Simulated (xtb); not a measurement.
**One shape, several levels: doublet [GeN2H6]+**

We compute a comparison of 3 runs (GFN2-xTB, GFN0-xTB, GFN1-xTB) of doublet [GeN2H6]+. 

Program for the calculation: xtb 6.7.1.

10 further runs of the same task are left out: 10 set aside as unsound or not needed.

**1. The system as given**

[GeN2H6]+: 9 atoms, total charge +1, spin state doublet. As SMILES of the parent species, `[NH2][GeH2][NH2]`. Geometry: relaxed at PBE0-D4/def2-TZVP. This is one conformer, not always the lowest. That shape belongs to the parent species and isn't relaxed for this state.

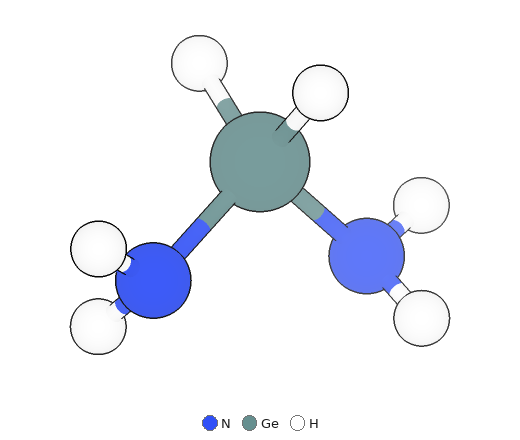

Viewed from a chosen angle; nitrogen blue, germanium teal, hydrogen white.

**2. Energy and forces at GFN2-xTB (run 1)**

The input, start.xyz:

```xyz
9
start
N     -1.10580000     0.63950000    -0.84600000
Ge     0.52090000     0.27150000    -0.08750000
N      0.17870000    -1.16240000     1.00060000
H     -1.46870000    -0.09670000    -1.43530000
H     -1.16240000     1.51960000    -1.33790000
H      0.94910000     1.58610000     0.60560000
H      1.64280000    -0.20400000    -1.04000000
H      0.99560000    -1.63090000     1.36530000
H     -0.46170000    -0.96920000     1.75800000
```

Started as:

```sh
$ xtb start.xyz --grad --chrg 1 -u 1 > xtb.out
```

Output:

```text
* xtb version 6.7.1
[...]
          :  # basis functions                  24          :
[...]
          :  # electrons                        19          :
[...]
          :  Hamiltonian                  GFN2-xTB          :
[...]
          :  net charge                          1          :
          :  unpaired electrons                  1          :
[...]
   *** convergence criteria satisfied after 18 iterations ***
[...]
         ::                     SUMMARY                     ::
         :::::::::::::::::::::::::::::::::::::::::::::::::::::
         :: total energy             -10.316854349098 Eh    ::
         :: gradient norm              0.035249142024 Eh/a0 ::
         :: HOMO-LUMO gap              8.349203417177 eV    ::
         ::.................................................::
         :: SCC energy               -10.413382962913 Eh    ::
         :: -> isotropic ES            0.094781926903 Eh    ::
         :: -> anisotropic ES         -0.007680247096 Eh    ::
         :: -> anisotropic XC          0.006635402271 Eh    ::
         :: -> dispersion             -0.002889878211 Eh    ::
         :: repulsion energy           0.096528613815 Eh    ::
         :: add. restraining           0.000000000000 Eh    ::
         :: total charge               1.000000000000 e     ::
         :::::::::::::::::::::::::::::::::::::::::::::::::::::
[...]
        10        1.4420           -0.6259770             -17.0337 (HOMO)
        11                         -0.3191494              -8.6845 (LUMO)
[...]
     #   Z          covCN         q      C6AA      α(0)
     1   7 N        2.552    -0.241    26.322     7.619
     2  32 Ge       3.516     0.210   169.440    23.470
     3   7 N        2.552    -0.241    26.322     7.619
     4   1 H        0.861     0.248     0.890     1.478
     5   1 H        0.861     0.242     0.916     1.499
     6   1 H        0.925     0.146     1.417     1.862
     7   1 H        0.925     0.146     1.417     1.862
     8   1 H        0.861     0.242     0.916     1.499
     9   1 H        0.861     0.248     0.891     1.478
[...]
molecular dipole:
                 x           y           z       tot (Debye)
 q only:        0.364       0.177      -0.061
   full:        0.494       0.248      -0.083       1.421
molecular quadrupole (traceless):
[...]
          | TOTAL ENERGY              -10.316854349098 Eh   |
          | GRADIENT NORM               0.035249142024 Eh/α |
          | HOMO-LUMO GAP               8.349203417177 eV   |
           -------------------------------------------------
[...]
```

Standard error:

```text
normal termination of xtb
```

Run time: 0.039 s. Hardware: 1 thread of Intel Xeon Platinum 8559C (Emerald Rapids), shared host.

**3. Energy and gradient at GFN0-xTB (run 2)**

The input, coord:

```
$coord angs
    -1.1058000     0.6395000    -0.8460000  N
     0.5209000     0.2715000    -0.0875000  Ge
     0.1787000    -1.1624000     1.0006000  N
    -1.4687000    -0.0967000    -1.4353000  H
    -1.1624000     1.5196000    -1.3379000  H
     0.9491000     1.5861000     0.6056000  H
     1.6428000    -0.2040000    -1.0400000  H
     0.9956000    -1.6309000     1.3653000  H
    -0.4617000    -0.9692000     1.7580000  H
$end
```

Started as:

```sh
$ xtb coord --gfn 0 --grad --chrg 1 -u 1 > out.txt
```

Output:

```text
* xtb version 6.7.1
[...]
          :  # basis functions                  30          :
[...]
          :  # electrons                        19          :
[...]
 Zeroth order Hamiltonian       ...        0 min,  0.000 sec ( 11.561%)
[...]
         ::                     SUMMARY                     ::
         :::::::::::::::::::::::::::::::::::::::::::::::::::::
         :: total energy              -9.443848430020 Eh    ::
         :: gradient norm              0.041091549808 Eh/a0 ::
         :: HOMO-LUMO gap              6.871707851672 eV    ::
         ::.................................................::
         :: H0 energy                -10.699930827105 Eh    ::
         :: repulsion energy           0.112252410396 Eh    ::
         :: electrostat energy         1.145155135941 Eh    ::
         :: -> Gsolv                   0.000000000000 Eh    ::
         ::    -> Gsasa                0.000000000000 Eh    ::
         ::    -> Gshift               0.000000000000 Eh    ::
         :: dispersion energy         -0.001325149253 Eh    ::
         :: short-range corr.          0.000000000000 Eh    ::
         :: add. restraining           0.000000000000 Eh    ::
         :: total charge               1.000000000000 e     ::
         :::::::::::::::::::::::::::::::::::::::::::::::::::::
[...]
        10        1.0161           -0.4490612             -12.2196 (HOMO)
        11                         -0.1965306              -5.3479 (LUMO)
[...]
     #   Z          covCN         q      C6AA      α(0)
     1   7 N        2.552    -1.036    52.603    10.857
     2  32 Ge       3.516     0.844   171.122    23.431
     3   7 N        2.552    -1.036    52.594    10.856
     4   1 H        0.861     0.529     0.302     0.861
     5   1 H        0.861     0.501     0.332     0.903
     6   1 H        0.925     0.084     1.937     2.176
     7   1 H        0.925     0.084     1.937     2.176
     8   1 H        0.861     0.501     0.332     0.903
     9   1 H        0.861     0.529     0.302     0.862
[...]
          | TOTAL ENERGY               -9.443848430020 Eh   |
          | GRADIENT NORM               0.041091549808 Eh/α |
          | HOMO-LUMO GAP               6.871707851672 eV   |
           -------------------------------------------------
[...]
```

Standard error:

```text
normal termination of xtb
```

It took 0.039 s on 1 thread of Intel Xeon Platinum 8559C (Emerald Rapids), shared host.

**4. Energy and forces at GFN1-xTB (run 3)**

The input, .CHRG:

```
1
```

The input, .UHF:

```
1
```

The input, geom.xyz:

```xyz
9
start
N     -1.10580000     0.63950000    -0.84600000
Ge     0.52090000     0.27150000    -0.08750000
N      0.17870000    -1.16240000     1.00060000
H     -1.46870000    -0.09670000    -1.43530000
H     -1.16240000     1.51960000    -1.33790000
H      0.94910000     1.58610000     0.60560000
H      1.64280000    -0.20400000    -1.04000000
H      0.99560000    -1.63090000     1.36530000
H     -0.46170000    -0.96920000     1.75800000
```

Started as:

```sh
$ xtb geom.xyz --grad --gfn 1 > xtb.out 2> xtb.err
```

Output:

```text
* xtb version 6.7.1
[...]
          :  # basis functions                  30          :
[...]
          :  # electrons                        19          :
[...]
          :  Hamiltonian                  GFN1-xTB          :
[...]
          :  net charge                          1          :
          :  unpaired electrons                  1          :
[...]
   *** convergence criteria satisfied after 14 iterations ***
[...]
         ::                     SUMMARY                     ::
         :::::::::::::::::::::::::::::::::::::::::::::::::::::
         :: total energy             -10.789443893023 Eh    ::
         :: gradient norm              0.033735259612 Eh/a0 ::
         :: HOMO-LUMO gap              5.911456733656 eV    ::
         ::.................................................::
         :: SCC energy               -10.885622890407 Eh    ::
         :: -> electrostatic           0.125144626408 Eh    ::
         :: repulsion energy           0.098381976279 Eh    ::
         :: dispersion energy         -0.002202978895 Eh    ::
         :: halogen bond corr.         0.000000000000 Eh    ::
         :: add. restraining           0.000000000000 Eh    ::
         :: total charge               1.000000000039 e     ::
         :::::::::::::::::::::::::::::::::::::::::::::::::::::
[...]
        10        1.0797           -0.6501387             -17.6912 (HOMO)
        11                         -0.4328966             -11.7797 (LUMO)
[...]
     #   Z sym  total        # sym  WBO       # sym  WBO       # sym  WBO
 ---------------------------------------------------------------------------
     1   7 N    3.173 --     2 Ge   1.042     5 H    0.903     4 H    0.896
                             3 N    0.249
     2  32 Ge   3.818 --     1 N    1.042     3 N    1.042     6 H    0.822
                             7 H    0.821
     3   7 N    3.173 --     2 Ge   1.042     8 H    0.903     9 H    0.896
                             1 N    0.249
     4   1 H    0.929 --     1 N    0.896
     5   1 H    0.929 --     1 N    0.903
     6   1 H    0.962 --     2 Ge   0.822
     7   1 H    0.962 --     2 Ge   0.821
     8   1 H    0.929 --     3 N    0.903
     9   1 H    0.929 --     3 N    0.896
 ---------------------------------------------------------------------------
[...]
          | TOTAL ENERGY              -10.789443893023 Eh   |
          | GRADIENT NORM               0.033735259612 Eh/α |
          | HOMO-LUMO GAP               5.911456733656 eV   |
           -------------------------------------------------
[...]
```

Standard error:

```text
normal termination of xtb
```

Wall time 0.038 s (1 thread of Intel Xeon Platinum 8559C (Emerald Rapids), shared host).

**5. The series**

```csv
run,level,energy (Eh),HOMO energy (eV),LUMO energy (eV),dispersion energy (kJ/mol),wall time
1,GFN2-xTB,-10.316854,-17.03,-8.68,-7.59,0.039 s
2,GFN0-xTB,-9.443848,-12.22,-5.35,-3.48,0.039 s
3,GFN1-xTB,-10.789444,-17.69,-11.78,-5.78,0.038 s
```

**6. Outcome**

| quantity | value |
| --- | --- |
| run 3: total energy | -10.78944 Eh |
| run 3: HOMO energy (partly filled) | -17.69 eV |
| run 3: LUMO energy | -11.78 eV |
| run 3: dispersion energy | -5.78 kJ/mol |
| run 3: largest force on an atom | 1.312 eV/Å |

What this shows: Force-field and semi-empirical energies have zeros of their own, so their totals don't compare. All runs together took 0.12 s, the longest 0.039 s.
